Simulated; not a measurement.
**Mg3Fe: one candidate structure**

Where does Mg3Fe go from the start given, BiF3 (D0_3) type (Fm-3m, No. 225)?

Computed with an electronic-structure code (DFT PBE, scalar-relativistic, plane waves, PAW, unless a step's input says otherwise).

**1. The structure to begin with**

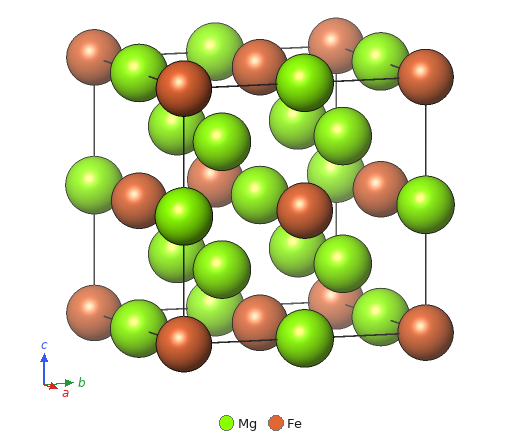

Start, viewed slightly off an axis; magnesium green, iron orange. Atoms on the faces are drawn again on the opposite ones. The cell drawn here is the conventional one.

Structure file:

```cif
data_structure
_symmetry_space_group_name_H-M 'P 1'
_symmetry_Int_Tables_number 1
_cell_length_a 4.8145
_cell_length_b 4.8145
_cell_length_c 4.8145
_cell_angle_alpha 60.000
_cell_angle_beta 60.000
_cell_angle_gamma 60.000
_cell_volume 78.91
loop_
_atom_site_label
_atom_site_type_symbol
_atom_site_fract_x
_atom_site_fract_y
_atom_site_fract_z
_atom_site_occupancy
Mg1 Mg 0.50000 0.50000 0.50000 1
Mg2 Mg 0.25000 0.25000 0.25000 1
Mg3 Mg 0.75000 0.75000 0.75000 1
Fe1 Fe 0.00000 0.00000 0.00000 1
```

**2. A first look at the start**

File input.yaml:

```yaml
crystal:
  lattice:
    - [0.0, 3.4043836874, 3.4043836874]
    - [3.4043836874, 0.0, 3.4043836874]
    - [3.4043836874, 3.4043836874, 0.0]
  atoms:
    - { symbol: Mg, position: [0.5, 0.5, 0.5] }
    - { symbol: Mg, position: [0.25, 0.25, 0.25] }
    - { symbol: Mg, position: [0.75, 0.75, 0.75] }
    - { symbol: Fe, position: [0.0, 0.0, 0.0], spin: 4.0 }
basis:
  ecutwfc: 420
kpoints:
  mp_grid: { grid: [4, 4, 4] }
hamiltonian:
  xc: pbe
scf:
  occupations: { method: gaussian, width: 0.1 }
  lower_state_search: "off"
output:
  forces: true
  stress: true
  eigenvalues: true
  populations: true
magnetization:
  spin_polarized: true
```

Run with:

```bash
> dft run input.yaml --threads 1 --pin off --max-ram 2560MiB --backend cpu --events-out ev --progress --plain --runs-dir out
```

What it wrote, cut to the lines that bear on the results:

```text
Warning: RAYON_NUM_THREADS=1 ignored (pool sized by the plan → 1); use --threads N
[...]
Pseudopotentials: kind: paw
Pseudopotential: Mg, paw, valence charge 10, recommended cutoff 420 eV (normal), Mg.paw
Pseudopotential: Fe, paw, valence charge 16, recommended cutoff 420 eV (normal), Fe.paw
Functional definition: PBE
[...]
Crystal: 4 atoms, lattice volume = 78.912 Å³
Basis set: ecut = 420 eV, 1471 PW (Γ), exchange–correlation on 72×72×72 points (8 copies of the dense FFT grid, shifted against one another)
Bands: 30, of which v1, the nominal top of the filled ones, is band 23 counted from 1 (22 counted from 0)
Symmetry: 48 space group operations
Space group: Fm-3m (ITA 225), of the structure as read, at distance tolerance 4.3e-5 Å
Magnetic group: BNS 225.116 (UNI 1618), of the structure as read, at distance tolerance 4.3e-5 Å
k-points: 8 of 64
[...]
Starting moments: Σ|m| = 4 μB on 1 of 4 sites
[...]
SCF iter   1: F=—  HF=-10250.549174 eV  |F-HF|=—  |Δ(HF+E_count)|=         —  Δρ=4.06e-2 (↑4.06e-2 ↓2.17e-2)  dr2=4.01e-1  dr2_m=6.43e-1  M=2.875 μB ∫|m|=3.539 μB  β_m=0.30  ethr=8.67e-4  ⟨swp⟩=1.0  Hψ=2393  notcnv=0
[...]
spin=Collinear: Kerker preconditioning applied to the charge; magnetization (m = ρ↑ − ρ↓) channel mixes plain (no charge-response kernel on spin).
spin-set hold released at iteration 1 (the charge has settled, or the pull on large starting moments outlasts its swing): the magnetisation degrees of freedom join the quasi-Newton model from the next iteration; the mixer history was flushed
[...]
SCF iter  13: F=-10250.746734 eV  HF=-10250.746734 eV  |F-HF|=1.51e-9  |Δ(HF+E_count)|=   2.82e-8  Δρ=2.81e-6 (↑1.17e-6 ↓2.81e-6)  dr2=7.84e-9  dr2_m=1.66e-9  M=2.518 μB ∫|m|=3.043 μB  ethr=2.17e-10  ⟨swp⟩=7.0  Hψ=2039  notcnv=0
[...]
SCF converged after 13 iterations
Magnetization: 2.5179 μB (24.2589 up, 21.7411 down)
Absolute magnetization: 3.0433 μB (∫|ρ↑−ρ↓|, with the PAW one-centre terms)
Spin contamination: 0.2226 ħ² per cell (⟨S²⟩ above its minimum at these occupations)
Per-site moments (μB) at R_I (Å): [(-0.043272795881448195, 1.2161666374760682), (-0.05024507856072905, 1.2161666374760682), (-0.05024507856072852, 1.216166637476068), (2.694234154315342, 1.216166637476068)]
Free energy (F): -10250.746734 eV
[...]
E sigma→0 (E₀):  -10250.728971 eV
Entropy (-TS):   -0.035525 eV (-8.881 meV/atom)
Fermi energy:    7.472609 eV
[...]
--- Forces (eV/Å), atoms counted from 1 ---
  atom   1  Mg     0.00000000    -0.00000000    -0.00000000
  atom   2  Mg     0.00000000     0.00000000     0.00000000
  atom   3  Mg     0.00000000     0.00000000     0.00000000
  atom   4  Fe    -0.00000000    -0.00000000     0.00000000
[...]
--- Stress (GPa, compression-positive) ---
       -3.047720      -0.000000       0.000000
       -0.000000      -3.047720      -0.000000
       -0.000000      -0.000000      -3.047720
  P = ⅓ Tr σ = -3.0477 GPa (-30.477 kbar)
--- Band table (eV; the first three rows and the last of 16) ---
[...]
--- Löwdin populations: 4 sites ---
  site symbol       q [e]    m [muB]
     0     Mg      9.2579    -0.0442
     1     Mg      9.2560    -0.0455
     2     Mg      9.2560    -0.0455
     3     Fe     16.2819     2.6717
  spilling = 0.042355 (of n_electrons = 46.000000)
```

Run time: 2.6 s. Hardware: 1 thread of INTEL XEON PLATINUM 8581C at 2.10GHz (Emerald Rapids), shared host; peak memory 0.37 GiB.

Site by site:

```csv
atom,moment in the atom's sphere (μB),Löwdin electrons
Mg1,-0.04,9.26
Mg2,-0.05,9.26
Mg3,-0.05,9.26
Fe4,2.69,16.28
```

The Löwdin counts miss 1.95 of the 46 electrons, which the atomic orbitals do not span, so they are no charges.

The probe gives pressure -3.0 GPa, largest force 0.00 eV/Å, gap on this mesh none (metal). The gap decides the next run's mesh: 12×12×12 points.

**3. Full relaxation**

File input.yaml:

```yaml
crystal:
  lattice:
    - [0.0, 3.4043836874, 3.4043836874]
    - [3.4043836874, 0.0, 3.4043836874]
    - [3.4043836874, 3.4043836874, 0.0]
  atoms:
    - { symbol: Mg, position: [0.5, 0.5, 0.5] }
    - { symbol: Mg, position: [0.25, 0.25, 0.25] }
    - { symbol: Mg, position: [0.75, 0.75, 0.75] }
    - { symbol: Fe, position: [0.0, 0.0, 0.0], spin: 2.96 }
basis:
  ecutwfc: 420
kpoints:
  mp_grid: { grid: [12, 12, 12] }
hamiltonian:
  xc: pbe
scf:
  occupations: { method: gaussian, width: 0.1 }
output:
  forces: true
  stress: true
  eigenvalues: true
  populations: true
  write_density: true
  write_potential: true
  elf: true
  volumetric_format: npy
magnetization:
  spin_polarized: true
relax:
  adjacent_minimum: "off"
  f_tol: 0.01
  max_steps: 80
  cell: { stress_tol: 0.05 }
```

Run with:

```bash
> dft run input.yaml --threads 1 --pin off --max-ram 2560MiB --backend cpu --events-out ev --progress --plain --runs-dir out
```

What it wrote:

```text
Warning: RAYON_NUM_THREADS=1 ignored (pool sized by the plan → 1); use --threads N
Engine: dft, x86_64-unknown-linux-gnu
[... 4 set-up lines as earlier in the session ...]
  parameter kappa = 0.804
  parameter beta = 0.06672455060314922
  exchange = pbe_x(kappa = kappa, mu = beta*pi^2/3)
  correlation = pbe_c(beta = beta)
Crystal: 4 atoms, lattice volume = 78.912 Å³
Basis set: ecut = 420 eV, 1471 PW (Γ), exchange–correlation on 72×72×72 points (8 copies of the dense FFT grid, shifted against one another)
Bands: 30, of which v1, the nominal top of the filled ones, is band 23 counted from 1 (22 counted from 0)
[... 2 set-up lines as earlier in the session ...]
Magnetic group: BNS 225.116 (UNI 1618), of the structure as read, at distance tolerance 4.3e-5 Å
k-points: 72 of 1728
Non-local potential: Mg, projectors of the file, l = 0: 3, l = 1: 2, l = 2: 1
Non-local potential: Fe, projectors of the file, l = 0: 3, l = 1: 2, l = 2: 3, l = 3: 1
PAW form: soft (Blöchl's): semilocal exchange-correlation on the pseudo side does not see the compensation charge
PAW one-centre angular grid: Mg, 110 points (default); XC on 64 Gauss nodes
PAW one-centre angular grid: Fe, 590 points (default); XC on 64 Gauss nodes
Initial density: superposition of atomic densities (chi_scale 0.1, normalization cell, long waves kept (reshape's long-wave potential 0.00 eV rms))
Starting moments: Σ|m| = 2.96 μB on 1 of 4 sites
Initial wavefunctions: pseudopotential atomic-orbital guess
Functional: x = pbe(κ = 0.804, μ = 0.2195149727645171), c = pbe(β = 0.06672455060314922)
iter 1 solved again at ethr=2.48e-3 eV; its pass at ethr=3.10e-3 eV (dr2=1.14e0 eV) is discarded
SCF iter   1: F=—  HF=-10250.674841 eV  |F-HF|=—  |Δ(HF+E_count)|=         —  Δρ=2.76e-2 (↑1.41e-2 ↓2.76e-2)  dr2=1.14e0  dr2_m=4.47e-2  M=2.849 μB ∫|m|=3.324 μB  β_m=0.30  ethr=2.48e-3  ⟨swp⟩=1.0  Hψ=21658  notcnv=0
Mixer restart at iter 1: flushing history
preconditioner: auto → Kerker (q_TF=auto, 2.494 Å⁻¹)  [metal: Δε(μ)=0.014 eV  Ē_g=5.401 eV  σ=0.100 eV  W_gap=0.08  n_scr=14 (ndim 8)  ℏωp=15.6 eV  f_vac=0.000  D(μ)=4.83/eV (n_scr^D=58)]
spin=Collinear: Kerker preconditioning applied to the charge; magnetization (m = ρ↑ − ρ↓) channel mixes plain (no charge-response kernel on spin).
SCF iter   2: F=—  HF=-10250.366664 eV  |F-HF|=—  |Δ(HF+E_count)|=   3.08e-1  Δρ=9.51e-3 (↑8.38e-3 ↓9.51e-3)  dr2=9.36e-2  dr2_m=2.90e-2  M=2.764 μB ∫|m|=3.301 μB  β_m=0.34  ethr=2.48e-3  ⟨swp⟩=2.0  Hψ=6009  notcnv=0
SCF iter   3: F=—  HF=-10250.488836 eV  |F-HF|=—  |Δ(HF+E_count)|=         —  Δρ=6.08e-3 (↑6.08e-3 ↓4.97e-3)  dr2=7.47e-2  dr2_m=3.96e-3  M=2.686 μB ∫|m|=3.255 μB  β_m=0.34  ethr=2.03e-4  ⟨swp⟩=2.0  Hψ=6223  notcnv=0  defer=138
Mixer restart at iter 3: flushing history
SCF iter   4: F=—  HF=-10250.602744 eV  |F-HF|=—  |Δ(HF+E_count)|=   1.14e-1  Δρ=5.63e-3 (↑3.70e-3 ↓5.63e-3)  dr2=7.61e-2  dr2_m=3.23e-3  M=2.632 μB ∫|m|=3.209 μB  β_m=0.67  ethr=1.62e-4  ⟨swp⟩=2.0  Hψ=5749  notcnv=0  defer=199
SCF iter   5: F=—  HF=-10250.732598 eV  |F-HF|=—  |Δ(HF+E_count)|=   1.30e-1  Δρ=6.62e-3 (↑2.96e-3 ↓6.62e-3)  dr2=6.48e-2  dr2_m=1.17e-2  M=2.563 μB ∫|m|=3.144 μB  β_m=0.52  ethr=1.62e-4  ⟨swp⟩=2.0  Hψ=5893  notcnv=0  defer=204
SCF iter   6: F=—  HF=-10250.750518 eV  |F-HF|=—  |Δ(HF+E_count)|=   1.79e-2  Δρ=3.54e-3 (↑1.73e-3 ↓3.54e-3)  dr2=2.29e-2  dr2_m=1.48e-3  M=2.557 μB ∫|m|=3.128 μB  β_m=0.51  ethr=1.41e-4  ⟨swp⟩=1.7  Hψ=5848  notcnv=0  defer=200
SCF iter   7: F=—  HF=-10250.764920 eV  |F-HF|=—  |Δ(HF+E_count)|=   1.44e-2  Δρ=3.69e-3 (↑1.72e-3 ↓3.69e-3)  dr2=1.58e-2  dr2_m=1.04e-3  M=2.532 μB ∫|m|=3.106 μB  β_m=0.70  ethr=4.98e-5  ⟨swp⟩=2.0  Hψ=7916  notcnv=0  defer=207
SCF iter   8: F=—  HF=-10250.767152 eV  |F-HF|=—  |Δ(HF+E_count)|=   2.23e-3  Δρ=3.27e-3 (↑9.19e-4 ↓3.27e-3)  dr2=1.22e-2  dr2_m=1.14e-3  M=2.536 μB ∫|m|=3.114 μB  β_m=0.85  ethr=3.42e-5  ⟨swp⟩=1.0  Hψ=5376  notcnv=0  defer=203
SCF iter   9: F=—  HF=-10250.768392 eV  |F-HF|=—  |Δ(HF+E_count)|=   1.24e-3  Δρ=6.24e-4 (↑8.58e-5 ↓6.24e-4)  dr2=1.16e-4  dr2_m=7.11e-5  M=2.532 μB ∫|m|=3.114 μB  β_m=0.92  ethr=2.65e-5  ⟨swp⟩=2.0  Hψ=5182  notcnv=0  defer=204
SCF iter  10: F=—  HF=-10250.768708 eV  |F-HF|=—  |Δ(HF+E_count)|=   3.16e-4  Δρ=2.99e-4 (↑5.91e-5 ↓2.99e-4)  dr2=4.22e-5  dr2_m=1.90e-5  M=2.530 μB ∫|m|=3.113 μB  β_m=0.96  ethr=2.52e-7  ⟨swp⟩=2.0  Hψ=7717  notcnv=0  defer=204
SCF iter  11: F=—  HF=-10250.768725 eV  |F-HF|=—  |Δ(HF+E_count)|=   1.73e-5  Δρ=2.97e-4 (↑2.81e-5 ↓2.97e-4)  dr2=7.23e-5  dr2_m=1.71e-5  M=2.529 μB ∫|m|=3.111 μB  β_m=0.96  ethr=9.18e-8  ⟨swp⟩=2.5  Hψ=7495  notcnv=0  defer=204
SCF iter  12: F=—  HF=-10250.768732 eV  |F-HF|=—  |Δ(HF+E_count)|=   6.93e-6  Δρ=9.10e-5 (↑1.60e-5 ↓9.10e-5)  dr2=6.10e-6  dr2_m=1.93e-6  M=2.528 μB ∫|m|=3.111 μB  β_m=0.98  ethr=9.18e-8  ⟨swp⟩=2.0  Hψ=5202  notcnv=0  defer=204
SCF iter  13: F=—  HF=-10250.768732 eV  |F-HF|=—  |Δ(HF+E_count)|=   4.15e-7  Δρ=4.80e-6 (↑3.91e-6 ↓4.80e-6)  dr2=1.12e-8  dr2_m=8.73e-9  M=2.528 μB ∫|m|=3.111 μB  β_m=0.99  ethr=1.33e-8  ⟨swp⟩=2.0  Hψ=5155  notcnv=0  defer=204
SCF iter  14: F=—  HF=-10250.768732 eV  |F-HF|=—  |Δ(HF+E_count)|=   2.00e-8  Δρ=9.35e-6 (↑1.87e-6 ↓9.35e-6)  dr2=1.22e-7  dr2_m=1.10e-8  M=2.528 μB ∫|m|=3.111 μB  β_m=1.00  ethr=2.44e-11  ⟨swp⟩=2.0  Hψ=7708  notcnv=0  defer=204
SCF iter  15: F=-10250.768732 eV  HF=-10250.768732 eV  |F-HF|=1.96e-10  |Δ(HF+E_count)|=   8.27e-9  Δρ=2.88e-7 (↑2.02e-7 ↓2.88e-7)  dr2=2.40e-10  dr2_m=1.62e-11  M=2.528 μB ∫|m|=3.111 μB  ethr=2.44e-11  ⟨swp⟩=9.4  Hψ=26127  notcnv=0
SCF 1 converged in 15 iterations: F = -10250.768732 eV  dr2 = 2.40e-10
relax step   1: F+E_penalty+E_count = -10250.76873226 eV  Δ(F+E_penalty+E_count) = +0.000e0 eV  max|allowed force component| = 4.048e-18 eV/Å  Δτ_max = 0.0000 Å  P = -2.677 GPa  Ω = 78.912 Å³  (15 SCF iters, dr2 threshold 1.00e-7 eV, accepted)
[... 18 lines left out ...]
relax step   2: F+E_penalty+E_count = -10250.80971595 eV  Δ(F+E_penalty+E_count) = -4.098e-2 eV  max|allowed force component| = 1.521e-17 eV/Å  Δτ_max = 0.0000 Å  P = +0.138 GPa  Ω = 74.072 Å³  energy of the carried Pulay correction = +4.386e-4 eV  (10 SCF iters, dr2 threshold 4.00e-7 eV, accepted)
[... 11 lines left out ...]
relax step   3: F+E_penalty+E_count = -10250.80978266 eV  Δ(F+E_penalty+E_count) = -6.671e-5 eV  max|allowed force component| = 9.722e-18 eV/Å  Δτ_max = 0.0000 Å  P = -0.012 GPa  Ω = 74.295 Å³  energy of the carried Pulay correction = +4.177e-4 eV  (7 SCF iters, dr2 threshold 4.74e-8 eV, accepted)
[... 16 lines left out ...]
relax step   4: F+E_penalty+E_count = -10250.80931199 eV  Δ(F+E_penalty+E_count) = +4.707e-4 eV  max|allowed force component| = 8.240e-18 eV/Å  Δτ_max = 0.0000 Å  P = -0.006 GPa  Ω = 74.295 Å³  stress off target by 6.30e-3 GPa  SCF on the basis re-selected at this cell (its energy is not comparable with the rows above)  (11 SCF iters)
basis re-selected at this cell: Δ(F+E_penalty+E_count) = +4.707e-4 eV, ΔP = +0.005 GPa vs the last step (what re-selecting the basis moved, of the pressure what is left beyond the Pulay correction that the steps carried, after the strain that the cell walked since its last selection, with what the two solves' SCF thresholds leave and, on support functions, any second-order correction that the steps lacked; it is no measure of the basis error at this ecutwfc). The dense FFT grid was sized anew with the basis: this SCF ran on 32×32×32 points, the steps before it on 36×36×36, so part of this shift can come from that change (see relax.cell in the input reference). This SCF's stress stands 6.30e-3 GPa from its target on what of the cell is left free (relax.cell.stress_tol is 5.00e-2 GPa) and its largest allowed force component is 8.24e-18 eV/Å (relax.f_tol is 1.00e-2 eV/Å): within both
SCF converged after 11 iterations
Magnetization: 2.4553 μB (24.2277 up, 21.7723 down)
Absolute magnetization: 2.9974 μB (∫|ρ↑−ρ↓|, with the PAW one-centre terms)
Spin contamination: 0.2221 ħ² per cell (⟨S²⟩ above its minimum at these occupations)
Per-site moments (μB) at R_I (Å): [(-0.041905053769935745, 1.1919664218338244), (-0.048408448088821596, 1.1919664218338244), (-0.048408448088821304, 1.1919664218338242), (2.642287394481935, 1.1919664218338242)]
Free energy (F): -10250.809312 eV
Harris-Foulkes:  -10250.809312 eV  (|F-HF|=5.46e-12)
Internal energy: -10250.782282 eV  (E = F + TS)
E sigma→0 (E₀):  -10250.795797 eV
Entropy (-TS):   -0.027030 eV (-6.757 meV/atom)
Fermi energy:    8.053932 eV
--- Per-component energies (eV) ---
  E_band       = -1366.973900
  E_kinetic    = 573.042099
  E_local      = -7446.918869  (includes V_loc(G=0)·N_el)
  E_nonlocal   = 511.473899
  E_hartree    = 2821.375092
  E_xc         = -201.935347
  E_vxc        = -260.061967  (∫ρ·V_xc dr)
  E_paw        = -2246.306856  (= ΣΔE_a)
  E_vpaw       = -387.260035  (= ΣTr[D̂ρ^β])
  E_aug_tail   = 0.000870  (compensation charges beyond the density's cutoff)
  E_ewald      = -4261.513170
  E_smearing   = -0.027030  (= −TS)
  E_closure    = 0.000000  (closes the sum)
  Σ components = -10250.809312   (vs F -10250.809312, Δ=0.00e0)
--- Forces (eV/Å), atoms counted from 1 ---
  atom   1  Mg    -0.00000000     0.00000000    -0.00000000
  atom   2  Mg    -0.00000000     0.00000000     0.00000000
  atom   3  Mg     0.00000000    -0.00000000    -0.00000000
  atom   4  Fe     0.00000000    -0.00000000    -0.00000000
  max |Σ_I F_I| component: 5.20e-18 eV/Å
--- Stress (GPa, compression-positive) ---
       -0.006303       0.000000       0.000000
        0.000000      -0.006303       0.000000
        0.000000       0.000000      -0.006303
  P = ⅓ Tr σ = -0.0063 GPa (-0.063 kbar)
--- Band table (eV; the first three rows and the last of 144) ---
  k-point 0 ↑: bands = ["-80.1579", "-67.7181", "-67.2890", "-67.2876", "-46.2189", "-46.2189", "-46.2189", "-34.4716", "-34.4716", "-34.4716", "-34.0454", "-34.0454", "-34.0454", "-34.0359", "-34.0359", "-34.0359", "0.7122", "5.6298", "5.6298", "5.6298", "5.6401", "5.6401", "9.9511", "9.9511", "9.9511", "11.2462", "11.2462", "11.2462", "12.7470", "13.0640"]
[... 3 lines left out ...]
--- Relaxed structure (3 steps of the walk, 3 accepted, 1 SCFs on fresh bases) ---
  F+E_penalty+E_count = -10250.80931199 eV   max|allowed force component| = 8.240e-18 eV/Å   (the final SCF, on the basis selected at the relaxed cell)
  cell:  # Å, volume = 74.2948 Å³
    - [1.273843008223897e-34, 3.3366406521733505, 3.3366406521733505]
    - [3.3366406521733505, -2.73876246768138e-34, 3.3366406521733505]
    - [3.3366406521733505, 3.3366406521733505, 3.120915370148549e-34]
  atoms:
    - { symbol: Mg, position: [0.5000000000000001, 0.5000000000000001, 0.5000000000000001] }
    - { symbol: Mg, position: [0.25000000000000006, 0.25000000000000006, 0.25000000000000006] }
    - { symbol: Mg, position: [0.7500000000000001, 0.7500000000000001, 0.7500000000000001] }
    - { symbol: Fe, position: [-1.1856100290546443e-33, 1.3018847620672494e-33, 3.8091300522635834e-34] }
--- Löwdin populations: 4 sites ---
  site symbol       q [e]    m [muB]
     0     Mg      9.2901    -0.0172
     1     Mg      9.2815    -0.0240
     2     Mg      9.2815    -0.0240
     3     Fe     16.3749     2.6416
  spilling = 0.038523 (of n_electrons = 46.000000)
```

Wall time 62 s (1 thread of INTEL XEON PLATINUM 8581C at 2.10GHz (Emerald Rapids), shared host); peak memory 0.59 GiB.

The steps of the relaxation:

| step | E - E(step 1) (eV/cell) | largest force component (eV/Å) | pressure (GPa) | volume (Å³) |
| --- | --- | --- | --- | --- |
| 1 | 0.0000 | 0.0000 | -2.68 | 78.91 |
| 2 | -0.0410 | 0.0000 | 0.14 | 74.07 |
| 3 | -0.0411 | 0.0000 | -0.01 | 74.29 |
| 4 | -0.0406 | 0.0000 | -0.01 | 74.29 |

Step 1 is the start. Step 4 repeats the geometry before it on a plane-wave basis chosen anew for that cell, so its energy need not be comparable with the rows above.

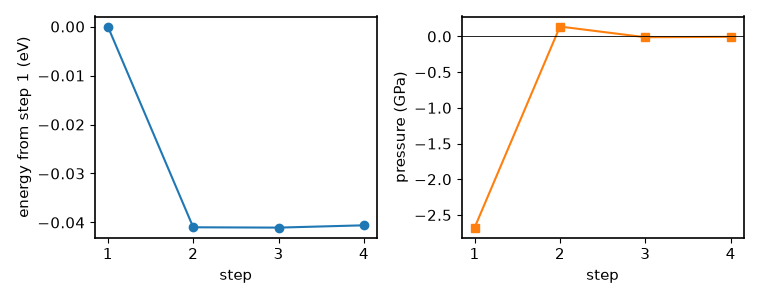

Energy and pressure along the relaxation.

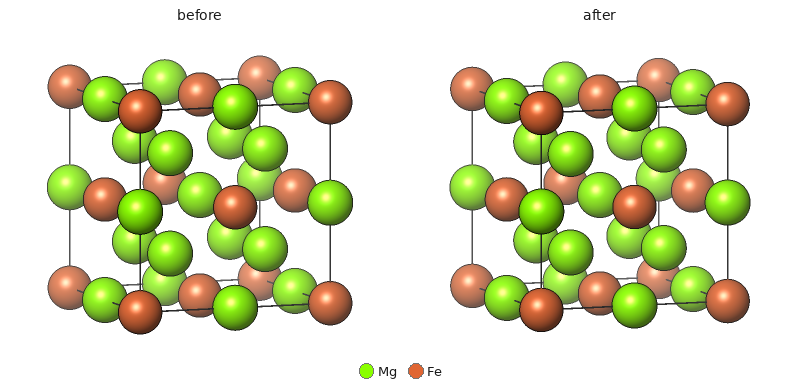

Before and after, at one scale.

Lengths and angles in the start's conventional setting:

|  | before | after | change |
| --- | --- | --- | --- |
| a (Å) | 6.809 | 6.673 | -2.0 % |
| b (Å) | 6.809 | 6.673 | -2.0 % |
| c (Å) | 6.809 | 6.673 | -2.0 % |
| volume (Å³/atom) | 19.73 | 18.57 | -5.9 % |
| shortest distance (Å) | 2.948 | 2.890 | -2.0 % |
| space group (0.01 Å) | Fm-3m | Fm-3m | same |

Forces and stress were held to the start's 48 operations: a distortion of lower symmetry was not tested.

By site:

| atom | moment in the atom's sphere (μB) | Löwdin electrons |
| --- | --- | --- |
| Mg1 | -0.04 | 9.29 |
| Mg2 | -0.05 | 9.28 |
| Mg3 | -0.05 | 9.28 |
| Fe4 | 2.64 | 16.37 |

The Löwdin counts miss 1.77 of the 46 electrons, which the atomic orbitals do not span, so they are no charges.

Axes a, b and c in the maps are those of this run's conventional cell (a, b, c = 6.673, 6.673, 6.673 Å).

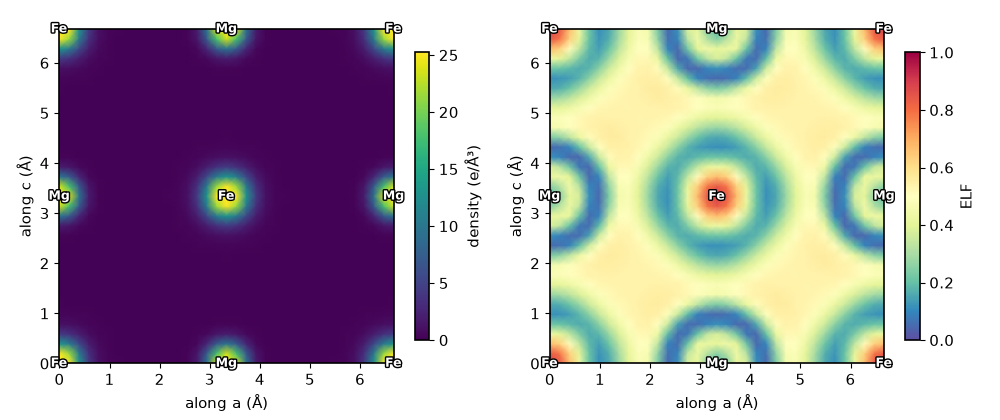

Density (left) and ELF (right) in a lattice plane of the grid's cell (edges 6.67 and 6.67 Å, at 0.000 of the third edge), which holds Mg and Fe. Only atoms in the plane are labelled; the density scale stops at 25.23 e/Å³. Both are smooth fields of the valence electrons: close to the nuclei they are not physical.

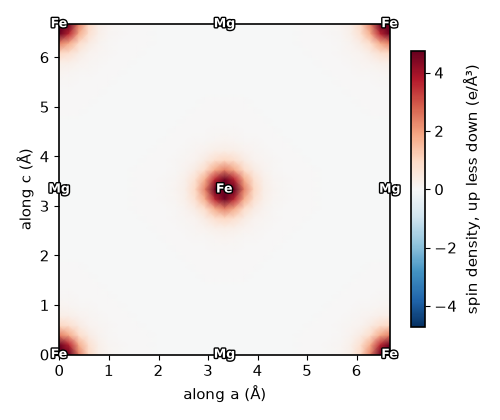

Spin density in a lattice plane of the grid's cell (edges 6.67 and 6.67 Å, at 0.000 of the third edge), which holds Mg and Fe.

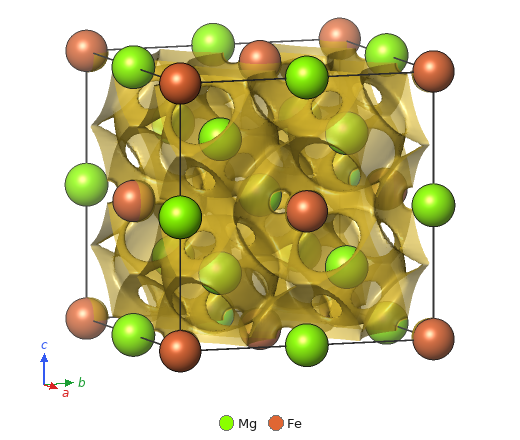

Surface of ELF = 0.50, drawn in one cell.

The highest ELF values outside the cores: 0.56 between the atoms, 1.7 Å from Mg.

(Continued in part 2 of 2.)
